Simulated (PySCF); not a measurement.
Run report: SiH3Cl, core-level calculation

System: SiH3Cl, SMILES [SiH3]Cl.
Method: delta-SCF UKS HF, pcX-2 on the ionised atom, pcseg-1 elsewhere, spin-free X2C (PySCF 2.14.0).

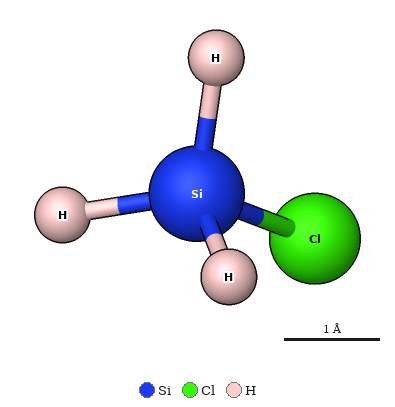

**Figure 1.** The structure as given in the input (ball-and-stick view, seen at a tilt). Bond lengths as drawn: Cl–Si 2.07 Å and H–Si 1.49 Å.

## Input file
```
{"job": {"kind": "xps", "xc": "HF"}, "charge": 0, "multiplicity": 1}
Si     1.164099     0.919178    -0.417246
Cl     3.226844     0.843610    -0.295266
H      0.705614    -0.067343    -1.433819
H      0.755604     2.293649    -0.818468
H      0.591278     0.583531     0.915376
```

The first line tells a small driver script what to run in PySCF; the rest is the geometry in Å.

Command:
```bash
OMP_NUM_THREADS=1 python <driver script> task.json out
```

## Log
```
ground state, core basis on atom 0 (Si), 93 functions
  cycle   1  E = -752.03283445  |g| = 2.88e-01
  cycle   2  E = -752.06226856  |g| = 1.06e-01
  cycle   3  E = -752.06573558  |g| = 2.47e-02
  cycle   4  E = -752.06603982  |g| = 3.47e-03
  cycle   5  E = -752.06604663  |g| = 7.94e-04
  cycle   6  E = -752.06604706  |g| = 1.87e-04
  E(ground) = -752.06604706 Eh
hole in Si 1s of atom 0
  cycle   1  E = -683.07296919  |g| = 4.31e+00
  cycle   2  E = -684.00174429  |g| = 1.02e+00
  cycle   3  E = -684.11027601  |g| = 1.07e-01
  cycle   4  E = -684.11463973  |g| = 2.84e-02
  cycle   5  E = -684.11511916  |g| = 5.49e-03
  cycle   6  E = -684.11516883  |g| = 2.55e-03
  cycle   7  E = -684.11518644  |g| = 1.20e-03
  cycle   8  E = -684.11519108  |g| = 5.22e-04
  cycle   9  E = -684.11519191  |g| = 1.86e-04
  E(ion) = -684.11519191 Eh   <S^2> = 0.7552   hole on atom = 1.000   binding energy = 1849.037 eV
hole in Si 2p of atom 0
  cycle   1  E = -747.78740907  |g| = 1.20e+00
  cycle   2  E = -748.06138672  |g| = 4.10e-01
  cycle   3  E = -748.09813438  |g| = 4.25e-02
  cycle   4  E = -748.09918751  |g| = 1.56e-02
  cycle   5  E = -748.09942072  |g| = 6.42e-03
  cycle   6  E = -748.09952569  |g| = 3.24e-03
  cycle   7  E = -748.09956077  |g| = 1.20e-03
  cycle   8  E = -748.09956539  |g| = 4.08e-04
  E(ion) = -748.09956539 Eh   <S^2> = 0.7629   hole on atom = 1.002   binding energy = 107.933 eV
  2p3/2 = 107.716 eV   2p1/2 = 108.310 eV
ground state, core basis on atom 1 (Cl), 93 functions
  cycle   1  E = -752.18125672  |g| = 1.15e-01
  cycle   2  E = -752.18145473  |g| = 9.37e-03
  cycle   3  E = -752.18146456  |g| = 2.25e-03
  cycle   4  E = -752.18146585  |g| = 6.54e-04
  cycle   5  E = -752.18146614  |g| = 2.00e-04
  E(ground) = -752.18146614 Eh
hole in Cl 1s of atom 1
  cycle   1  E = -646.97692805  |g| = 5.42e+00
  cycle   2  E = -648.07781995  |g| = 1.14e+00
  cycle   3  E = -648.18821544  |g| = 9.90e-02
  cycle   4  E = -648.18981543  |g| = 1.12e-02
  cycle   5  E = -648.18985868  |g| = 2.66e-03
  cycle   6  E = -648.18986432  |g| = 1.00e-03
  cycle   7  E = -648.18986551  |g| = 3.42e-04
  E(ion) = -648.18986551 Eh   <S^2> = 0.7526   hole on atom = 1.000   binding energy = 2829.756 eV
hole in Cl 2p of atom 1
  cycle   1  E = -744.15775926  |g| = 1.63e+00
  cycle   2  E = -744.55931585  |g| = 5.50e-01
  cycle   3  E = -744.60270827  |g| = 2.60e-02
  cycle   4  E = -744.60307899  |g| = 8.20e-03
  cycle   5  E = -744.60314980  |g| = 3.65e-03
  cycle   6  E = -744.60316840  |g| = 1.37e-03
  cycle   7  E = -744.60317143  |g| = 4.20e-04
  E(ion) = -744.60317143 Eh   <S^2> = 0.7581   hole on atom = 1.001   binding energy = 206.216 eV
  2p3/2 = 205.662 eV   2p1/2 = 207.268 eV
```

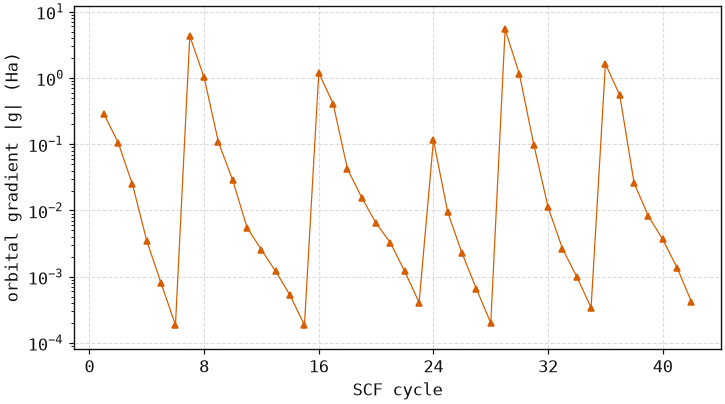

**Figure 2.** Convergence of the self-consistent field: orbital gradient |g| against the SCF cycle. All cycles printed in the log are drawn one after another.

## Results in brief

```tsv
quantity	value
outcome	converged
hardware	1 CPU thread, shared host
wall time	4.7 s
peak memory	0.35 GiB
```

Hardware: one thread of Arm Neoverse N1. The machine was shared with other jobs.
